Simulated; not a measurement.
## Geometry relaxation, with input and output: PtSe2 (part 1 of 2)

PtSe2 (slab, 6 atoms in the cell), computed with DFT PBE+D3(BJ), scalar-relativistic, plane waves, PAW, no spin polarisation.

The input holds or restrains some coordinates. Forces given for the steps count only the free coordinates.

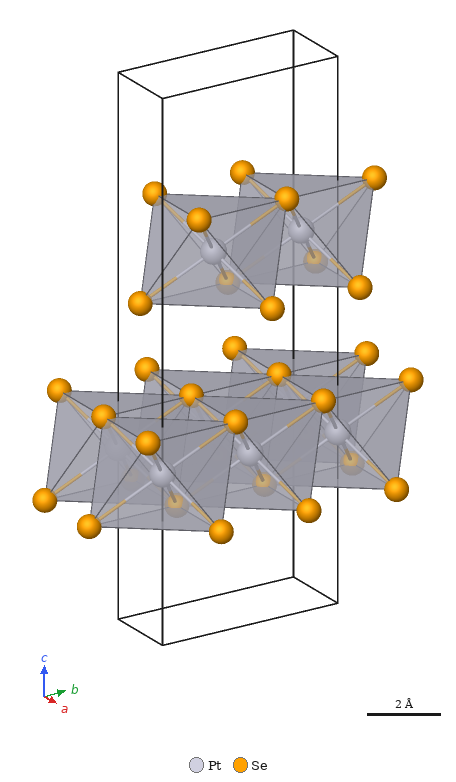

Figure 1. The structure as given in the input (polyhedral view of the 1 × 2 repeat of the cell, with the vacuum cut short, seen slightly off an axis; polyhedra are completed across the faces of the cell). An atom can appear more than once, as a periodic image.

Input file
```yaml
crystal:
  lattice:
    - [3.7061793896, 0.0, 0.0]
    - [-1.8530896948, 3.2096455023, 0.0]
    - [0.0, 0.0, 22.8002038016]
  atoms:
    - { symbol: Pt, position: [0.0, 0.0, 0.2556263904] }
    - { symbol: Se, position: [0.3333333333, 0.6666666667, 0.3134454749] }
    - { symbol: Se, position: [0.6666666667, 0.3333333333, 0.1973666569] }
    - { symbol: Pt, position: [-0.1666666667, 0.6666666667, 0.5082461487] }
    - { symbol: Se, position: [0.1666666667, 1.3333333333, 0.5665028891] }
    - { symbol: Se, position: [0.5, 1.0, 0.4504215621] }
basis:
  ecutwfc: 420
kpoints:
  mp_grid: { grid: [9, 9, 1] }
hamiltonian:
  xc: pbe
  dispersion: d3bj
scf:
  occupations: { method: gaussian, width: 0.05 }
output:
  forces: true
  eigenvalues: true
relax:
  adjacent_minimum: "off"
  f_tol: 0.003
  max_steps: 20
  constraints: [{ site: 2 }, { sites: [0, 1, 3, 4, 5], fix: xy }]
efield:
  axis: 3
  dipole_correction: true
  ramp_width: 0.04
```

Machine: 1 thread of AMD EPYC (Zen 3), 32 GiB of memory available, shared host.

Command:
```bash
dft run input.yaml --threads 1 --pin off --max-ram 3072MiB --backend cpu --events-out ev --progress --plain --runs-dir out
```

Log
```
Engine: dft, x86_64-unknown-linux-gnu
Pseudopotentials: kind: paw
Pseudopotential: Pt, paw, valence charge 18, recommended cutoff 420 eV (normal), Pt.paw
Pseudopotential: Se, paw, valence charge 16, recommended cutoff 420 eV (normal), Se.paw
Functional definition: PBE
  parameter kappa = 0.804
  parameter beta = 0.06672455060314922
  exchange = pbe_x(kappa = kappa, mu = beta*pi^2/3)
  correlation = pbe_c(beta = beta)
Crystal: 6 atoms, lattice volume = 271.220 Å³
Basis set: ecut = 420 eV, 5357 PW (Γ), exchange–correlation on 50×50×320 points (8 copies of the dense FFT grid, shifted against one another)
Bands: 60, of which v1, the nominal top of the filled ones, is band 50 counted from 1 (49 counted from 0)
Symmetry: 2 space group operations
k-points: 25 of 81 (time reversal used)
Non-local potential: Pt, projectors of the file, l = 0: 3, l = 1: 2, l = 2: 2, l = 3: 1
Non-local potential: Se, projectors of the file, l = 0: 2, l = 1: 2, l = 2: 3, l = 3: 1
PAW form: soft (Blöchl's): semilocal exchange-correlation on the pseudo side does not see the compensation charge
PAW one-centre angular grid: Pt, 590 points (default); XC on 64 Gauss nodes
PAW one-centre angular grid: Se, 590 points (default); XC on 64 Gauss nodes
Initial density: superposition of atomic densities (neutral atoms: chi_scale 0, normalization atom), corrected by the library's trained network
Initial wavefunctions: pseudopotential atomic-orbital guess
Functional: x = pbe(κ = 0.804, μ = 0.2195149727645171), c = pbe(β = 0.06672455060314922)
SCF iter   1: F=—  HF=-46926.766783 eV  |F-HF|=—  |Δ(HF+E_count)|=         —  Δρ=2.12e-3  dr2=2.28e-2  ethr=1.77e-3  p=0.000 e·Å  D=6.29e-7 V/Å  ΔV_dip=-0.00 eV  dr2_dipole=1.95e-7  V_vac-E_F(+/−)=4.78/4.78 eV  ⟨swp⟩=7.9  Hψ=6006  notcnv=0  defer=7
efield: sawtooth ramp at fractional position 0.8619 (placed from the atoms, in the widest stretch of the axis that holds none; the zero of the levels goes with the place), width 0.0400; the density the first Hamiltonian is built on has a dipole p = 0.000 e·Å; the dipole correction subtracts the counter field D = 6.29e-7 V/Å, which shifts the + side's vacuum level by -0.00 eV against the − side's; the planar-averaged density in the ramp window peaks in size at 2.4e-5 e/Å³
preconditioner: auto → Resta (q_TF=auto, 2.310 Å⁻¹)  ε∞=3.5  [insulator: Δε(μ)=0.627 eV  Ē_g=9.530 eV  σ=0.050 eV  W_gap=1.00  n_scr=70 (ndim 8)  ℏωp=15.0 eV  f_vac=0.513  D(μ)=0.00/eV (n_scr^D=0)  ε∞_Penn≈3.5  vacuum switching on, ρ_ref=6.6e-3 e/Å³]
SCF iter   2: F=—  HF=-46926.765752 eV  |F-HF|=—  |Δ(HF+E_count)|=   1.03e-3  Δρ=1.33e-3  dr2=1.98e-2  ethr=2.28e-5  p=0.000 e·Å  D=7.96e-5 V/Å  ΔV_dip=-0.00 eV  dr2_dipole=8.78e-7  V_vac-E_F(+/−)=4.85/4.86 eV  ⟨swp⟩=2.0  Hψ=2274  notcnv=0  defer=136
SCF iter   3: F=—  HF=-46926.764348 eV  |F-HF|=—  |Δ(HF+E_count)|=   1.40e-3  Δρ=7.40e-4  dr2=2.38e-3  ethr=1.98e-5  p=-0.000 e·Å  D=-8.23e-6 V/Å  ΔV_dip=0.00 eV  dr2_dipole=9.62e-8  V_vac-E_F(+/−)=4.80/4.80 eV  ⟨swp⟩=2.0  Hψ=1525  notcnv=0  defer=136
SCF iter   4: F=—  HF=-46926.764656 eV  |F-HF|=—  |Δ(HF+E_count)|=   3.09e-4  Δρ=4.63e-4  dr2=9.41e-4  ethr=2.38e-6  p=0.000 e·Å  D=4.93e-5 V/Å  ΔV_dip=-0.00 eV  dr2_dipole=7.10e-7  V_vac-E_F(+/−)=4.80/4.80 eV  ⟨swp⟩=2.0  Hψ=1836  notcnv=0  defer=136
SCF iter   5: F=—  HF=-46926.764596 eV  |F-HF|=—  |Δ(HF+E_count)|=   6.05e-5  Δρ=9.70e-5  dr2=3.02e-5  ethr=9.41e-7  p=-0.000 e·Å  D=-3.85e-5 V/Å  ΔV_dip=0.00 eV  dr2_dipole=3.24e-7  V_vac-E_F(+/−)=4.80/4.80 eV  ⟨swp⟩=2.0  Hψ=1768  notcnv=0  defer=136
SCF iter   6: F=—  HF=-46926.764667 eV  |F-HF|=—  |Δ(HF+E_count)|=   7.10e-5  Δρ=4.42e-5  dr2=2.18e-5  ethr=3.02e-8  p=0.000 e·Å  D=2.12e-4 V/Å  ΔV_dip=-0.00 eV  dr2_dipole=1.07e-5  V_vac-E_F(+/−)=4.80/4.80 eV  ⟨swp⟩=2.2  Hψ=1904  notcnv=0  defer=136
SCF iter   7: F=—  HF=-46926.764672 eV  |F-HF|=—  |Δ(HF+E_count)|=   4.80e-6  Δρ=4.05e-5  dr2=3.13e-5  ethr=2.18e-8  p=-0.000 e·Å  D=-2.63e-4 V/Å  ΔV_dip=0.01 eV  dr2_dipole=1.78e-5  V_vac-E_F(+/−)=4.80/4.80 eV  ⟨swp⟩=2.0  Hψ=1724  notcnv=0  defer=136
SCF iter   8: F=—  HF=-46926.764670 eV  |F-HF|=—  |Δ(HF+E_count)|=   1.75e-6  Δρ=2.00e-5  dr2=5.55e-6  ethr=2.18e-8  p=-0.000 e·Å  D=-1.04e-4 V/Å  ΔV_dip=0.00 eV  dr2_dipole=2.82e-6  V_vac-E_F(+/−)=4.80/4.80 eV  ⟨swp⟩=1.8  Hψ=1404  notcnv=0  defer=136
SCF iter   9: F=—  HF=-46926.764670 eV  |F-HF|=—  |Δ(HF+E_count)|=   1.33e-7  Δρ=6.37e-6  dr2=4.53e-7  ethr=5.55e-9  p=-0.000 e·Å  D=-2.36e-5 V/Å  ΔV_dip=0.00 eV  dr2_dipole=1.88e-7  V_vac-E_F(+/−)=4.80/4.80 eV  ⟨swp⟩=2.0  Hψ=1582  notcnv=0  defer=136
iter 10 did not close the SCF: its close was put off until two iterations running show no level that it waits for move by more than its bar (scf_convergence_deferred on its scf_iter line)
SCF iter  10: F=-46926.764670 eV  HF=-46926.764670 eV  |F-HF|=8.16e-9  |Δ(HF+E_count)|=   1.74e-8  Δρ=1.13e-6  dr2=1.16e-8  ethr=2.25e-10  p=-0.000 e·Å  D=-2.01e-6 V/Å  ΔV_dip=0.00 eV  dr2_dipole=2.22e-9  V_vac-E_F(+/−)=4.80/4.80 eV  ⟨swp⟩=12.8  Hψ=6535  notcnv=0
iter 11 did not close the SCF: its close was put off until two iterations running show no level that it waits for move by more than its bar (scf_convergence_deferred on its scf_iter line)
SCF iter  11: F=-46926.764670 eV  HF=-46926.764670 eV  |F-HF|=3.42e-10  |Δ(HF+E_count)|=  4.44e-10  Δρ=5.42e-7  dr2=1.69e-9  ethr=1.16e-11  p=0.000 e·Å  D=1.52e-6 V/Å  ΔV_dip=-0.00 eV  dr2_dipole=1.76e-11  V_vac-E_F(+/−)=4.80/4.80 eV  ⟨swp⟩=3.2  Hψ=4299  notcnv=0
SCF iter  12: F=-46926.764670 eV  HF=-46926.764670 eV  |F-HF|=5.09e-11  |Δ(HF+E_count)|=   1.14e-9  Δρ=3.84e-7  dr2=7.65e-10  ethr=1.69e-12  p=0.000 e·Å  D=1.99e-6 V/Å  ΔV_dip=-0.00 eV  dr2_dipole=8.84e-13  V_vac-E_F(+/−)=4.80/4.80 eV  ⟨swp⟩=1.7  Hψ=3640  notcnv=0
SCF 1 converged in 12 iterations: F = -46926.764670 eV  dr2 = 7.65e-10
  greatest PAW one-centre occupation: 1.000 electrons in one spin orbital (limit 2), on the Pt atom at site 0 (counted from 0), in its partial waves of l = 0
relax step   1: F+E_penalty+E_count = -46926.76467012 eV  Δ(F+E_penalty+E_count) = +0.000e0 eV  max|allowed force component| = 3.531e-2 eV/Å  Δτ_max = 0.0000 Å  (12 SCF iters, dr2 threshold 2.25e-7 eV, accepted)
Initial density: handed on by an earlier stage of this run
Initial wavefunctions: those handed on with the density
iter 1 solved again at ethr=6.63e-5 eV; its pass at ethr=3.10e-3 eV (dr2=6.63e-2 eV) is discarded
SCF iter   1: F=—  HF=-46926.767521 eV  |F-HF|=—  |Δ(HF+E_count)|=         —  Δρ=1.05e-2  dr2=6.49e-2  ethr=6.63e-5  p=-0.000 e·Å  D=-1.31e-5 V/Å  ΔV_dip=0.00 eV  dr2_dipole=3.36e-5  V_vac-E_F(+/−)=4.83/4.83 eV  ⟨swp⟩=1.8  Hψ=4870  notcnv=0  defer=149
efield: sawtooth ramp at fractional position 0.8619 (handed on by an earlier solve), width 0.0400; the density the first Hamiltonian is built on has a dipole p = -0.000 e·Å; the dipole correction subtracts the counter field D = -1.31e-5 V/Å, which shifts the + side's vacuum level by +0.00 eV against the − side's; the planar-averaged density in the ramp window peaks in size at 1.8e-5 e/Å³
preconditioner: auto → Resta (q_TF=auto, 2.310 Å⁻¹)  ε∞=3.5  [insulator: Δε(μ)=0.727 eV  Ē_g=9.549 eV  σ=0.050 eV  W_gap=1.00  n_scr=70 (ndim 8)  ℏωp=15.0 eV  f_vac=0.514  D(μ)=0.00/eV (n_scr^D=0)  ε∞_Penn≈3.5  vacuum switching on, ρ_ref=6.6e-3 e/Å³]
SCF iter   2: F=—  HF=-46926.764291 eV  |F-HF|=—  |Δ(HF+E_count)|=   3.23e-3  Δρ=5.44e-3  dr2=1.66e-2  ethr=6.49e-5  p=-0.002 e·Å  D=-1.02e-3 V/Å  ΔV_dip=0.02 eV  dr2_dipole=1.90e-5  V_vac-E_F(+/−)=4.85/4.82 eV  ⟨swp⟩=2.0  Hψ=1664  notcnv=0  defer=149
SCF iter   3: F=—  HF=-46926.766853 eV  |F-HF|=—  |Δ(HF+E_count)|=   2.56e-3  Δρ=1.50e-3  dr2=1.54e-2  ethr=1.66e-5  p=0.002 e·Å  D=1.36e-3 V/Å  ΔV_dip=-0.03 eV  dr2_dipole=8.74e-4  V_vac-E_F(+/−)=4.83/4.86 eV  ⟨swp⟩=2.0  Hψ=2591  notcnv=0  defer=149
SCF iter   4: F=—  HF=-46926.765044 eV  |F-HF|=—  |Δ(HF+E_count)|=   1.81e-3  Δρ=3.59e-4  dr2=1.11e-3  ethr=1.54e-5  p=-0.003 e·Å  D=-1.69e-3 V/Å  ΔV_dip=0.04 eV  dr2_dipole=2.40e-4  V_vac-E_F(+/−)=4.85/4.81 eV  ⟨swp⟩=2.0  Hψ=1729  notcnv=0  defer=149
SCF iter   5: F=—  HF=-46926.764986 eV  |F-HF|=—  |Δ(HF+E_count)|=   5.86e-5  Δρ=1.91e-4  dr2=2.04e-4  ethr=1.11e-6  p=-0.000 e·Å  D=-7.48e-5 V/Å  ΔV_dip=0.00 eV  dr2_dipole=4.09e-5  V_vac-E_F(+/−)=4.84/4.84 eV  ⟨swp⟩=2.0  Hψ=1593  notcnv=0  defer=149
SCF iter   6: F=—  HF=-46926.764982 eV  |F-HF|=—  |Δ(HF+E_count)|=   3.62e-6  Δρ=8.99e-5  dr2=9.80e-5  ethr=2.04e-7  p=-0.001 e·Å  D=-5.30e-4 V/Å  ΔV_dip=0.01 eV  dr2_dipole=1.54e-5  V_vac-E_F(+/−)=4.84/4.83 eV  ⟨swp⟩=2.0  Hψ=1848  notcnv=0  defer=149
SCF iter   7: F=—  HF=-46926.764961 eV  |F-HF|=—  |Δ(HF+E_count)|=   2.12e-5  Δρ=4.35e-5  dr2=4.72e-6  ethr=9.80e-8  p=-0.000 e·Å  D=-2.29e-4 V/Å  ΔV_dip=0.01 eV  dr2_dipole=1.31e-8  V_vac-E_F(+/−)=4.83/4.83 eV  ⟨swp⟩=2.0  Hψ=1534  notcnv=0  defer=149
SCF iter   8: F=—  HF=-46926.765030 eV  |F-HF|=—  |Δ(HF+E_count)|=   6.93e-5  Δρ=1.43e-5  dr2=9.42e-7  ethr=4.72e-9  p=-0.000 e·Å  D=-1.26e-4 V/Å  ΔV_dip=0.00 eV  dr2_dipole=1.55e-8  V_vac-E_F(+/−)=4.83/4.83 eV  ⟨swp⟩=2.0  Hψ=1837  notcnv=0  defer=149
SCF iter   9: F=—  HF=-46926.765031 eV  |F-HF|=—  |Δ(HF+E_count)|=   2.54e-7  Δρ=7.14e-6  dr2=2.13e-7  ethr=9.42e-10  p=-0.000 e·Å  D=-7.65e-5 V/Å  ΔV_dip=0.00 eV  dr2_dipole=1.78e-11  V_vac-E_F(+/−)=4.83/4.83 eV  ⟨swp⟩=2.0  Hψ=1838  notcnv=0  defer=149
iter 10 did not close the SCF: its close was put off until two iterations running show no level that it waits for move by more than its bar (scf_convergence_deferred on its scf_iter line)
SCF iter  10: F=-46926.765031 eV  HF=-46926.765031 eV  |F-HF|=1.73e-8  |Δ(HF+E_count)|=   4.14e-8  Δρ=2.47e-6  dr2=1.63e-8  ethr=7.79e-11  p=-0.000 e·Å  D=-6.72e-5 V/Å  ΔV_dip=0.00 eV  dr2_dipole=4.24e-10  V_vac-E_F(+/−)=4.83/4.83 eV  ⟨swp⟩=13.3  Hψ=6500  notcnv=0
iter 11 did not close the SCF: its close was put off until two iterations running show no level that it waits for move by more than its bar (scf_convergence_deferred on its scf_iter line)
SCF iter  11: F=-46926.765031 eV  HF=-46926.765031 eV  |F-HF|=1.51e-9  |Δ(HF+E_count)|=   2.12e-8  Δρ=8.68e-7  dr2=2.18e-9  ethr=1.63e-11  p=-0.000 e·Å  D=-6.08e-5 V/Å  ΔV_dip=0.00 eV  dr2_dipole=1.22e-11  V_vac-E_F(+/−)=4.83/4.83 eV  ⟨swp⟩=3.4  Hψ=5287  notcnv=0
SCF iter  12: F=-46926.765031 eV  HF=-46926.765031 eV  |F-HF|=4.58e-10  |Δ(HF+E_count)|=   2.42e-9  Δρ=3.93e-7  dr2=8.16e-10  ethr=2.18e-12  p=-0.000 e·Å  D=-5.71e-5 V/Å  ΔV_dip=0.00 eV  dr2_dipole=1.28e-11  V_vac-E_F(+/−)=4.83/4.83 eV  ⟨swp⟩=1.4  Hψ=4078  notcnv=0
SCF 2 converged in 12 iterations: F = -46926.765031 eV  dr2 = 8.16e-10
relax step   2: F+E_penalty+E_count = -46926.76503058 eV  Δ(F+E_penalty+E_count) = -3.605e-4 eV  max|allowed force component| = 8.206e-2 eV/Å  Δτ_max = 0.1139 Å  (12 SCF iters, dr2 threshold 7.79e-8 eV, accepted)
SCF iter   1: F=—  HF=-46926.766096 eV  |F-HF|=—  |Δ(HF+E_count)|=         —  Δρ=2.51e-3  dr2=3.68e-3  ethr=3.85e-5  p=-0.000 e·Å  D=-5.45e-5 V/Å  ΔV_dip=0.00 eV  dr2_dipole=8.90e-6  V_vac-E_F(+/−)=4.82/4.82 eV  ⟨swp⟩=2.2  Hψ=2594  notcnv=0  defer=150
efield: sawtooth ramp at fractional position 0.8619 (handed on by an earlier solve), width 0.0400; the density the first Hamiltonian is built on has a dipole p = -0.000 e·Å; the dipole correction subtracts the counter field D = -5.45e-5 V/Å, which shifts the + side's vacuum level by +0.00 eV against the − side's; the planar-averaged density in the ramp window peaks in size at 1.0e-5 e/Å³
preconditioner: auto → Resta (q_TF=auto, 2.310 Å⁻¹)  ε∞=3.5  [insulator: Δε(μ)=0.684 eV  Ē_g=9.543 eV  σ=0.050 eV  W_gap=1.00  n_scr=70 (ndim 8)  ℏωp=15.0 eV  f_vac=0.513  D(μ)=0.00/eV (n_scr^D=0)  ε∞_Penn≈3.5  vacuum switching on, ρ_ref=6.6e-3 e/Å³]
SCF iter   2: F=—  HF=-46926.765866 eV  |F-HF|=—  |Δ(HF+E_count)|=   2.30e-4  Δρ=1.31e-3  dr2=9.72e-4  ethr=3.68e-6  p=0.001 e·Å  D=4.47e-4 V/Å  ΔV_dip=-0.01 eV  dr2_dipole=1.82e-5  V_vac-E_F(+/−)=4.82/4.83 eV  ⟨swp⟩=2.0  Hψ=2018  notcnv=0  defer=150
SCF iter   3: F=—  HF=-46926.766098 eV  |F-HF|=—  |Δ(HF+E_count)|=   2.32e-4  Δρ=3.52e-4  dr2=2.11e-3  ethr=9.72e-7  p=-0.003 e·Å  D=-1.71e-3 V/Å  ΔV_dip=0.04 eV  dr2_dipole=7.90e-4  V_vac-E_F(+/−)=4.84/4.80 eV  ⟨swp⟩=2.0  Hψ=2425  notcnv=0  defer=150  recentre
SCF iter   4: F=—  HF=-46926.765898 eV  |F-HF|=—  |Δ(HF+E_count)|=   1.99e-4  Δρ=9.19e-5  dr2=3.35e-5  ethr=9.72e-7  p=0.001 e·Å  D=3.67e-4 V/Å  ΔV_dip=-0.01 eV  dr2_dipole=1.37e-5  V_vac-E_F(+/−)=4.82/4.83 eV  ⟨swp⟩=2.0  Hψ=1635  notcnv=0  defer=150
SCF iter   5: F=—  HF=-46926.765948 eV  |F-HF|=—  |Δ(HF+E_count)|=   4.96e-5  Δρ=4.89e-5  dr2=2.04e-5  ethr=3.35e-8  p=-0.000 e·Å  D=-3.27e-5 V/Å  ΔV_dip=0.00 eV  dr2_dipole=2.73e-6  V_vac-E_F(+/−)=4.82/4.82 eV  ⟨swp⟩=2.1  Hψ=1810  notcnv=0  defer=150
SCF iter   6: F=—  HF=-46926.765947 eV  |F-HF|=—  |Δ(HF+E_count)|=   8.38e-7  Δρ=2.21e-5  dr2=4.04e-6  ethr=2.04e-8  p=0.000 e·Å  D=6.92e-5 V/Å  ΔV_dip=-0.00 eV  dr2_dipole=1.38e-7  V_vac-E_F(+/−)=4.82/4.82 eV  ⟨swp⟩=2.0  Hψ=1631  notcnv=0  defer=150
SCF iter   7: F=-46926.765947 eV  HF=-46926.765947 eV  |F-HF|=1.54e-7  |Δ(HF+E_count)|=   2.12e-7  Δρ=1.10e-5  dr2=2.61e-7  ethr=4.21e-10  p=0.000 e·Å  D=3.86e-5 V/Å  ΔV_dip=-0.00 eV  dr2_dipole=4.46e-9  V_vac-E_F(+/−)=4.82/4.82 eV  ⟨swp⟩=11.4  Hψ=6859  notcnv=0
SCF 3 converged in 7 iterations: F = -46926.765947 eV  dr2 = 2.61e-7
  greatest PAW one-centre occupation: 1.000 electrons in one spin orbital (limit 2), on the Pt atom at site 3 (counted from 0), in its partial waves of l = 0
relax step   3: F+E_penalty+E_count = -46926.76594699 eV  Δ(F+E_penalty+E_count) = -9.164e-4 eV  max|allowed force component| = 2.589e-3 eV/Å  Δτ_max = 0.0292 Å  (7 SCF iters, dr2 threshold 4.21e-7 eV, accepted)
iter 1 solved again at ethr=2.61e-10 eV; its pass at ethr=3.10e-3 eV (dr2=2.61e-7 eV) is discarded
SCF iter   1: F=—  HF=-46926.765955 eV  |F-HF|=—  |Δ(HF+E_count)|=         —  Δρ=1.10e-5  dr2=2.61e-7  ethr=2.61e-10  p=0.000 e·Å  D=3.86e-5 V/Å  ΔV_dip=-0.00 eV  dr2_dipole=4.34e-9  V_vac-E_F(+/−)=4.82/4.82 eV  ⟨swp⟩=1.0  Hψ=3650  notcnv=0
efield: sawtooth ramp at fractional position 0.8619 (handed on by an earlier solve), width 0.0400; the density the first Hamiltonian is built on has a dipole p = 0.000 e·Å; the dipole correction subtracts the counter field D = 3.86e-5 V/Å, which shifts the + side's vacuum level by -0.00 eV against the − side's; the planar-averaged density in the ramp window peaks in size at 1.0e-5 e/Å³
preconditioner: auto → Resta (q_TF=auto, 2.310 Å⁻¹)  ε∞=3.5  [insulator: Δε(μ)=0.687 eV  Ē_g=9.537 eV  σ=0.050 eV  W_gap=1.00  n_scr=70 (ndim 8)  ℏωp=15.0 eV  f_vac=0.513  D(μ)=0.00/eV (n_scr^D=0)  ε∞_Penn≈3.5  vacuum switching on, ρ_ref=6.6e-3 e/Å³]
SCF iter   2: F=—  HF=-46926.765947 eV  |F-HF|=—  |Δ(HF+E_count)|=   8.02e-6  Δρ=6.46e-6  dr2=1.13e-7  ethr=2.61e-10  p=0.000 e·Å  D=2.43e-5 V/Å  ΔV_dip=-0.00 eV  dr2_dipole=4.16e-11  V_vac-E_F(+/−)=4.82/4.82 eV  ⟨swp⟩=1.8  Hψ=1440  notcnv=0
SCF iter   3: F=—  HF=-46926.765947 eV  |F-HF|=—  |Δ(HF+E_count)|=   1.34e-7  Δρ=4.26e-6  dr2=4.09e-7  ethr=1.13e-10  p=0.000 e·Å  D=2.22e-5 V/Å  ΔV_dip=-0.00 eV  dr2_dipole=4.31e-8  V_vac-E_F(+/−)=4.82/4.82 eV  ⟨swp⟩=2.0  Hψ=1900  notcnv=0  recentre
iter 4 did not close the SCF: its close was put off until two iterations running show no level that it waits for move by more than its bar (scf_convergence_deferred on its scf_iter line)
SCF iter   4: F=-46926.765947 eV  HF=-46926.765947 eV  |F-HF|=4.77e-9  |Δ(HF+E_count)|=   2.63e-8  Δρ=1.40e-6  dr2=7.66e-9  ethr=9.00e-12  p=0.000 e·Å  D=1.76e-6 V/Å  ΔV_dip=-0.00 eV  dr2_dipole=1.62e-9  V_vac-E_F(+/−)=4.82/4.82 eV  ⟨swp⟩=6.2  Hψ=6317  notcnv=0
SCF iter   5: F=-46926.765947 eV  HF=-46926.765947 eV  |F-HF|=6.02e-9  |Δ(HF+E_count)|=   1.88e-9  Δρ=8.63e-7  dr2=5.24e-9  ethr=7.66e-12  p=0.000 e·Å  D=5.88e-6 V/Å  ΔV_dip=-0.00 eV  dr2_dipole=2.26e-9  V_vac-E_F(+/−)=4.82/4.82 eV  ⟨swp⟩=2.0  Hψ=4650  notcnv=0
SCF 4 converged in 5 iterations: F = -46926.765947 eV  dr2 = 5.24e-9
relax step   4: F+E_penalty+E_count = -46926.76594704 eV  Δ(F+E_penalty+E_count) = -5.255e-8 eV  max|allowed force component| = 2.616e-3 eV/Å  Δτ_max = 0.0000 Å  (5 SCF iters, accepted)
```

Time and hardware: the PBE+D3(BJ) relaxation behind this (6 atoms in its input) took 2.7 min on one thread of AMD EPYC 7R43 (Zen 3). The machine was shared with other jobs. The program was a development build.
